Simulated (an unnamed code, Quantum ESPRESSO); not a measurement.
# Ir(100) under a row of overlayers, part 7 of 9

Which overlayers raise and which lower the work function of Ir(100), and does electronegativity predict it?

Quantum ESPRESSO 7.5; plane-wave DFT, LDA, GBRV ultrasoft pseudopotentials; geometry by the unnamed code with PAW datasets.

So far. Step 9 (SCF with pw.x, O overlayer): The covered face stands at 7.26 eV against 5.92 eV when clean. Step 9 (SCF with pw.x, O overlayer): Inside the slab this potential holds the local part of the pseudopotentials, which can be repulsive at the nuclei; only its value in the vacuum has a meaning of its own.

### 10. Projections on atomic orbitals, O overlayer

The input, O.pdos.in:

```
&projwfc
  prefix = 'O.esm'
  outdir = './out'
  filpdos = 'O.pdos'
  Emin = -14.585
  Emax = -2.585
  DeltaE = 0.1
  ngauss = 0
  degauss = 0.01
/
```

Command:

```
$ OMP_NUM_THREADS=1 mpirun -n 4 projwfc.x -in O.pdos.in > O.pdos.out
```

Numbers of over 12 decimals in the logs are rounded to 6 here.

What it wrote:

```text
[banner, memory and clock lines left out]
Program PROJWFC v.7.5 starts

          URL

     ./out/O.esm.save/

     IMPORTANT: XC functional enforced from input :
     Exchange-correlation= PZ
                           (   1   1   0   0   0   0   0)
     Any further DFT definition will be discarded
     Please, verify this is what you really want

     negative rho (up, down):  1.537E+00 0.000E+00

     Gaussian broadening (read from input): ngauss,degauss=   0    0.010000

     Calling projwave ....
     one sub-group per band group will be used

     linear algebra parallelized on   4 procs

  Problem Sizes
  natomwfc =           64
  nx       =           32
  nbnd     =           49
  nkstot   =           21
  npwx     =         1438
  nkb      =          118

     Atomic states used for projection
     (read from pseudopotential files):

     state #   1: atom   1 (Ir ), wfc  1 (l=1 m= 1)
     state #   2: atom   1 (Ir ), wfc  1 (l=1 m= 2)
     state #   3: atom   1 (Ir ), wfc  1 (l=1 m= 3)
     state #   4: atom   1 (Ir ), wfc  2 (l=2 m= 1)
     state #   5: atom   1 (Ir ), wfc  2 (l=2 m= 2)
     state #   6: atom   1 (Ir ), wfc  2 (l=2 m= 3)
     state #   7: atom   1 (Ir ), wfc  2 (l=2 m= 4)
     state #   8: atom   1 (Ir ), wfc  2 (l=2 m= 5)
     state #   9: atom   1 (Ir ), wfc  3 (l=0 m= 1)
     state #  10: atom   1 (Ir ), wfc  4 (l=1 m= 1)
     state #  11: atom   1 (Ir ), wfc  4 (l=1 m= 2)
     state #  12: atom   1 (Ir ), wfc  4 (l=1 m= 3)
     state #  13: atom   2 (Ir ), wfc  1 (l=1 m= 1)
     state #  14: atom   2 (Ir ), wfc  1 (l=1 m= 2)
     state #  15: atom   2 (Ir ), wfc  1 (l=1 m= 3)
     state #  16: atom   2 (Ir ), wfc  2 (l=2 m= 1)
     state #  17: atom   2 (Ir ), wfc  2 (l=2 m= 2)
     state #  18: atom   2 (Ir ), wfc  2 (l=2 m= 3)
     state #  19: atom   2 (Ir ), wfc  2 (l=2 m= 4)
     state #  20: atom   2 (Ir ), wfc  2 (l=2 m= 5)
     state #  21: atom   2 (Ir ), wfc  3 (l=0 m= 1)
     state #  22: atom   2 (Ir ), wfc  4 (l=1 m= 1)
     state #  23: atom   2 (Ir ), wfc  4 (l=1 m= 2)
     state #  24: atom   2 (Ir ), wfc  4 (l=1 m= 3)
     state #  25: atom   3 (Ir ), wfc  1 (l=1 m= 1)
     state #  26: atom   3 (Ir ), wfc  1 (l=1 m= 2)
     state #  27: atom   3 (Ir ), wfc  1 (l=1 m= 3)
     state #  28: atom   3 (Ir ), wfc  2 (l=2 m= 1)
     state #  29: atom   3 (Ir ), wfc  2 (l=2 m= 2)
     state #  30: atom   3 (Ir ), wfc  2 (l=2 m= 3)
     state #  31: atom   3 (Ir ), wfc  2 (l=2 m= 4)
     state #  32: atom   3 (Ir ), wfc  2 (l=2 m= 5)
     state #  33: atom   3 (Ir ), wfc  3 (l=0 m= 1)
     state #  34: atom   3 (Ir ), wfc  4 (l=1 m= 1)
     state #  35: atom   3 (Ir ), wfc  4 (l=1 m= 2)
     state #  36: atom   3 (Ir ), wfc  4 (l=1 m= 3)
     state #  37: atom   4 (Ir ), wfc  1 (l=1 m= 1)
     state #  38: atom   4 (Ir ), wfc  1 (l=1 m= 2)
     state #  39: atom   4 (Ir ), wfc  1 (l=1 m= 3)
     state #  40: atom   4 (Ir ), wfc  2 (l=2 m= 1)
     state #  41: atom   4 (Ir ), wfc  2 (l=2 m= 2)
     state #  42: atom   4 (Ir ), wfc  2 (l=2 m= 3)
     state #  43: atom   4 (Ir ), wfc  2 (l=2 m= 4)
     state #  44: atom   4 (Ir ), wfc  2 (l=2 m= 5)
     state #  45: atom   4 (Ir ), wfc  3 (l=0 m= 1)
     state #  46: atom   4 (Ir ), wfc  4 (l=1 m= 1)
     state #  47: atom   4 (Ir ), wfc  4 (l=1 m= 2)
     state #  48: atom   4 (Ir ), wfc  4 (l=1 m= 3)
     state #  49: atom   5 (Ir ), wfc  1 (l=1 m= 1)
     state #  50: atom   5 (Ir ), wfc  1 (l=1 m= 2)
     state #  51: atom   5 (Ir ), wfc  1 (l=1 m= 3)
     state #  52: atom   5 (Ir ), wfc  2 (l=2 m= 1)
     state #  53: atom   5 (Ir ), wfc  2 (l=2 m= 2)
     state #  54: atom   5 (Ir ), wfc  2 (l=2 m= 3)
     state #  55: atom   5 (Ir ), wfc  2 (l=2 m= 4)
     state #  56: atom   5 (Ir ), wfc  2 (l=2 m= 5)
     state #  57: atom   5 (Ir ), wfc  3 (l=0 m= 1)
     state #  58: atom   5 (Ir ), wfc  4 (l=1 m= 1)
     state #  59: atom   5 (Ir ), wfc  4 (l=1 m= 2)
     state #  60: atom   5 (Ir ), wfc  4 (l=1 m= 3)
     state #  61: atom   6 (O  ), wfc  1 (l=0 m= 1)
     state #  62: atom   6 (O  ), wfc  2 (l=1 m= 1)
     state #  63: atom   6 (O  ), wfc  2 (l=1 m= 2)
     state #  64: atom   6 (O  ), wfc  2 (l=1 m= 3)

[... projections of each state ...]
Lowdin Charges:

     Atom #   1: total charge =  14.9819, s =  0.4368,
     Atom #   1: total charge =  14.9819, p =  6.8511, pz=  2.2083, px=  2.3214, py=  2.3214,
     Atom #   1: total charge =  14.9819, d =  7.6940, dz2=  1.6431, dxz=  1.5247, dyz=  1.5247, dx2-y2=  1.4824, dxy=  1.5191,
     Atom #   2: total charge =  14.9899, s =  0.3404,
     Atom #   2: total charge =  14.9899, p =  7.0500, pz=  2.3711, px=  2.3395, py=  2.3395,
     Atom #   2: total charge =  14.9899, d =  7.5994, dz2=  1.6559, dxz=  1.4238, dyz=  1.4238, dx2-y2=  1.4955, dxy=  1.6004,
     Atom #   3: total charge =  15.0016, s =  0.3385,
     Atom #   3: total charge =  15.0016, p =  7.0289, pz=  2.3453, px=  2.3418, py=  2.3418,
     Atom #   3: total charge =  15.0016, d =  7.6342, dz2=  1.6095, dxz=  1.4722, dyz=  1.4722, dx2-y2=  1.4476, dxy=  1.6327,
     Atom #   4: total charge =  15.0053, s =  0.3414,
     Atom #   4: total charge =  15.0053, p =  7.0368, pz=  2.3545, px=  2.3411, py=  2.3411,
     Atom #   4: total charge =  15.0053, d =  7.6271, dz2=  1.6091, dxz=  1.4580, dyz=  1.4580, dx2-y2=  1.4718, dxy=  1.6302,
     Atom #   5: total charge =  14.7309, s =  0.3666,
     Atom #   5: total charge =  14.7309, p =  6.9416, pz=  2.2951, px=  2.3233, py=  2.3233,
     Atom #   5: total charge =  14.7309, d =  7.4227, dz2=  1.7256, dxz=  1.3727, dyz=  1.3727, dx2-y2=  1.5086, dxy=  1.4431,
     Atom #   6: total charge =   6.2002, s =  1.7386,
     Atom #   6: total charge =   6.2002, p =  4.4616, pz=  1.5674, px=  1.4471, py=  1.4471,
     Atom #   6: total charge =   6.2002, d =  0.0000, dz2=  0.0000, dxz=  0.0000, dyz=  0.0000, dx2-y2=  0.0000, dxy=  0.0000,
     Spilling Parameter:   0.0011

Note: The following floating-point exceptions are signalling: IEEE_DIVIDE_BY_ZERO IEEE_UNDERFLOW_FLAG IEEE_DENORMAL
Note: The following floating-point exceptions are signalling: IEEE_DIVIDE_BY_ZERO IEEE_UNDERFLOW_FLAG IEEE_DENORMAL
Note: The following floating-point exceptions are signalling: IEEE_DIVIDE_BY_ZERO IEEE_UNDERFLOW_FLAG IEEE_DENORMAL
Note: The following floating-point exceptions are signalling: IEEE_DIVIDE_BY_ZERO IEEE_UNDERFLOW_FLAG IEEE_DENORMAL
```

Numbers from this step:

```
spilling of the projection : 0.0011
```

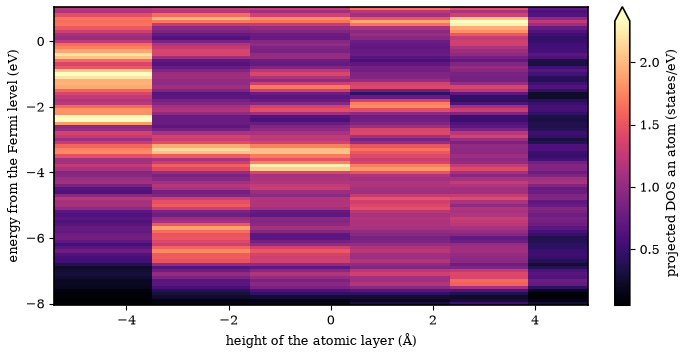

Projected DOS an atom over height of the atomic layer and energy from the Fermi level. Columns are the atomic layers from the bottom up.

The atomic orbitals miss 0.1 % of the occupied states; for empty states the projections can miss much more.

### 11. Relaxation with the unnamed code, F overlayer

Level of this step: plane-wave DFT, PBE, unnamed-code PAW (unnamed code).

System of this step: Ir(100), 5 layers, one monolayer of F on hollow sites. The cell holds 6 atoms: 5 Ir and 1 F. Cell: a = 2.715 Å, b = 2.715 Å, c = 26.680 Å, α = 90.0°, β = 90.0°, γ = 90.0°. It derives from Ir. Vacuum lies along c.

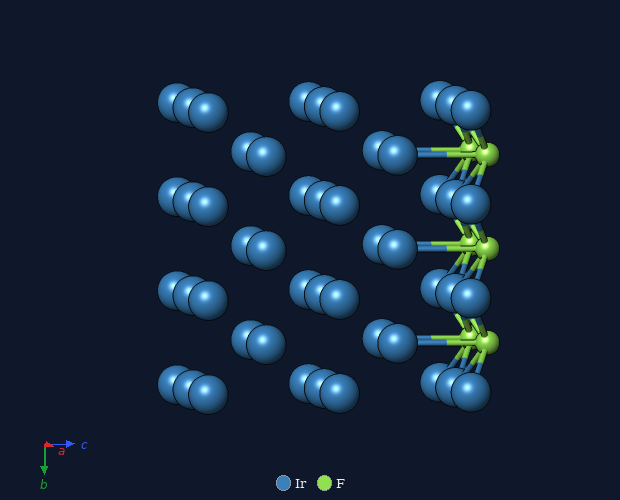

The cell of this step (iridium blue, fluorine green). 2×3×1 cells are drawn. Some periodic images of atoms are drawn too.

The input, input.yaml:

```yaml
crystal:
  lattice:
    - [2.7152900398, 0.0, 0.0]
    - [0.0, 2.7152900398, 0.0]
    - [0.0, 0.0, 26.68]
  atoms:
    - { symbol: Ir, position: [0.0, 0.0, 0.3110944528] }
    - { symbol: Ir, position: [0.5, 0.5, 0.3830584708] }
    - { symbol: Ir, position: [0.0, 0.0, 0.4550224888] }
    - { symbol: Ir, position: [0.5, 0.5, 0.5269865067] }
    - { symbol: Ir, position: [0.0, 0.0, 0.5989505247] }
    - { symbol: F, position: [0.5, 0.5, 0.6254537774] }
kpoints:
  mp_grid: { grid: [10, 10, 1] }
hamiltonian:
  xc: pbe
scf:
  occupations: { method: fermi_dirac, width: 0.1 }
  convergence: { dr2_threshold: 1.0e-08 }
efield:
  axis: 3
  dipole_correction: true
  ramp_position: 0.97
  ramp_width: 0.04
relax:
  f_tol: 0.01
  constraints: [{ sites: [0, 1, 2] }]
output:
  write_potential: true
  write_density: true
  volumetric_format: npy
```

Command:

```
$ dft run input.yaml --threads 4 --pin off --max-ram 8192MiB --backend cpu --events-out ev --progress --plain --runs-dir out
```

What it wrote:

```text
[...]
Crystal: 6 atoms, lattice volume = 196.706 Å³
Basis set: ecut = 420 eV, 3917 PW (Γ), exchange–correlation on 40×40×360 points (8 copies of the dense FFT grid, shifted against one another)
Bands: 56, of which v1, the nominal top of the filled ones, is band 46 counted from 1 (45 counted from 0)
Symmetry: 8 space group operations
[...]
atoms:
    - { symbol: Ir, position: [0.0, 0.0, 0.3110944528] }
    - { symbol: Ir, position: [0.500000, 0.500000, 0.3830584708] }
    - { symbol: Ir, position: [0.0, 0.0, 0.455022] }
    - { symbol: Ir, position: [0.500000, 0.500000, 0.529532] }
    - { symbol: Ir, position: [-2.0784462636444855e-18, 0, 0.597862] }
    - { symbol: F, position: [0.500000, 0.500000, 0.654126] }
[key lines of the parts left out:]
SCF converged after 7 iterations
Free energy (F): -60481.268690 eV
Fermi energy:    5.481519 eV
Dipole field:    D = -0.075902 V/Å  (p = -0.082511 e·Å, saw-weighted, corrected)
Work function:   Φ+ = 7.6102 eV   Φ− = 5.5850 eV
```

The job ended after 28 s (4 threads; peak memory 0.77 GiB).

The steps of the relaxation:

| step | energy less that of the first step (eV) | largest force component (eV/Å) |
| --- | --- | --- |
| 1 | 0.0000 | 8.1367 |
| 2 | -2.1348 | 5.2733 |
| 3 | -2.9906 | 1.7157 |
| 4 | -3.2760 | 0.5637 |
| 5 | -3.3237 | 0.6260 |
| 6 | -3.3444 | 0.0609 |
| 7 | -3.3446 | 0.0009 |

The atoms that moved most (Å):

| atom | dx | dy | dz | length |
| --- | --- | --- | --- | --- |
| F6 | 0.000 | 0.000 | 0.765 | 0.765 |
| Ir4 | 0.000 | 0.000 | 0.068 | 0.068 |
| Ir5 | 0.000 | 0.000 | -0.029 | 0.029 |

Final coordinates:

```xyz
6
Lattice="2.7153 0.0000 0.0000 0.0000 2.7153 0.0000 0.0000 0.0000 26.6800" Properties=species:S:1:pos:R:3
Ir    0.0000    0.0000    8.3000
Ir    1.3576    1.3576   10.2200
Ir    0.0000    0.0000   12.1400
Ir    1.3576    1.3576   14.1279
Ir    0.0000    0.0000   15.9510
F     1.3576    1.3576   17.4521
```

The relaxation lowers the energy by 557 meV an atom. Held were the atoms numbered 1, 2 and 3; the forces quoted are those on the free ones.

Numbers from this step:

| Property | Result |
| --- | --- |
| free energy | -60481.2687 eV |
| energy at zero smearing | -60481.1693 eV |
| smearing term TS | 0.1989 eV |
| Fermi energy | 5.482 eV |
| work function of the upper face | 7.610 eV |
| work function of the lower face | 5.585 eV |
| dipole along the normal | -0.08251 e·Å |

(Part 7 of 9 ends here.)

[Logs are printed without paths, hosts, clocks, repeated set-up lines and the standing remarks that a program may print on its own settings, such as how far it seeks lower states.]

[Hosts, paths, dates, database ids (printed as entryN), source tags and the programs' standing remarks are cut or masked in the printed files.]

[Maps of the electrostatic potential energy from the unnamed code leave out the sawtooth potential of an applied field or a dipole correction, so their vacuum need not be flat; planar profiles and work functions include it.]
